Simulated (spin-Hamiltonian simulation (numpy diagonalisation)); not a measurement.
# A muon bound to an electron: polarisation and precession

Computed from the exact levels of a muon and an electron spin that couple to one another. The muon's hyperfine coupling is 4410 MHz along its axis and 4050 MHz across it; the field makes 90° with the axis. In the right-hand plot larger points have a larger amplitude, and those under 0.02 are left out.

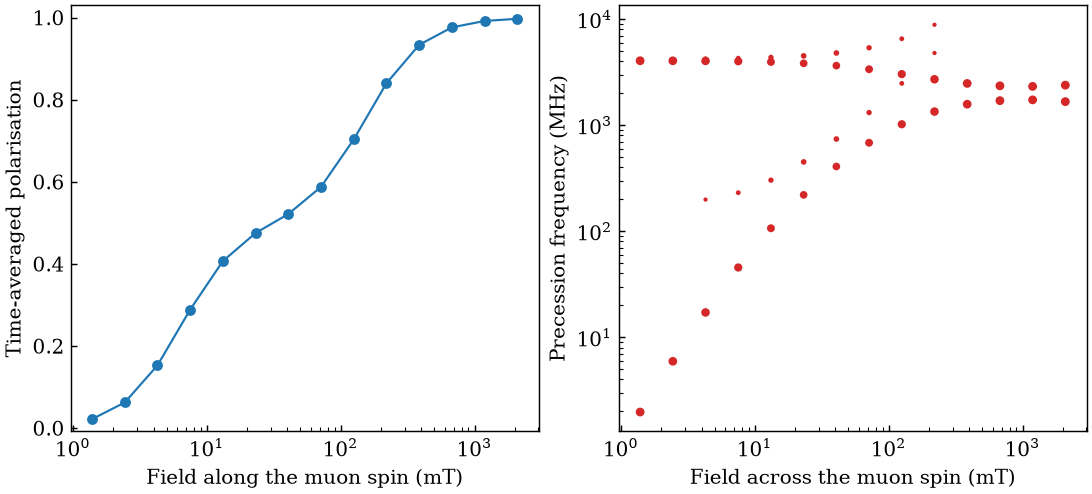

At the lowest field the muon keeps 2 % of its polarisation on average; at 2085 mT along its spin it keeps 100 %. The field decouples it from the electron. At 2085 mT across the spin two frequencies remain, 1666.4 and 2383.6 MHz. Their sum, 4050 MHz, is the coupling for this field direction, √(A∥² cos²θ + A⊥² sin²θ).
